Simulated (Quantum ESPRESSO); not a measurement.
# Band gap under strain: H-GaAs-H chair monolayer

Runs of an H-GaAs-H chair monolayer, by PBE in Quantum ESPRESSO; each point is a run of its own.

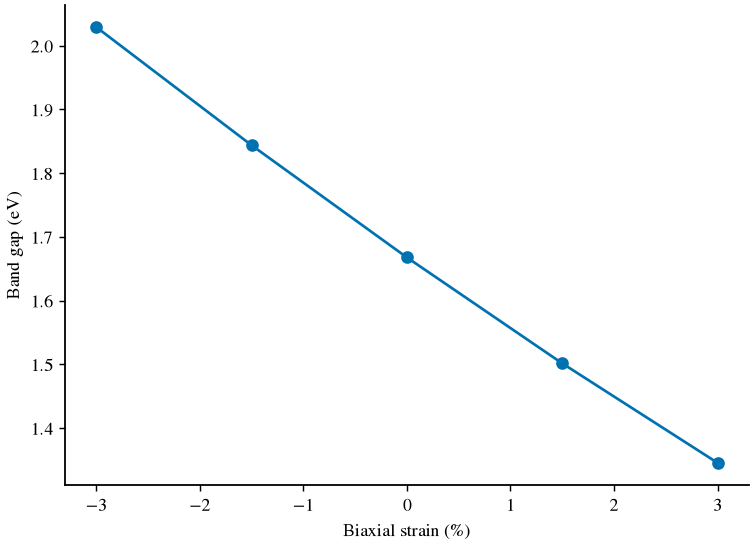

The gap is 1.67 eV in the starting cell, from which the strain counts, 2.03 eV at −3 % and 1.35 eV at +3 %. The gaps are taken between the mesh's k-points, so a finer mesh can make them a little smaller.

Values given without a source come from calculations.

Cost of the run (Quantum ESPRESSO, whole script of 5 runs, PBE, GaAsH2, k-mesh 12×12×1, cutoff 40 Ry): 10 min of wall time on 2 MPI ranks of Arm Neoverse N1, shared host.

[This study's Quantum ESPRESSO runs used version 7.5.]
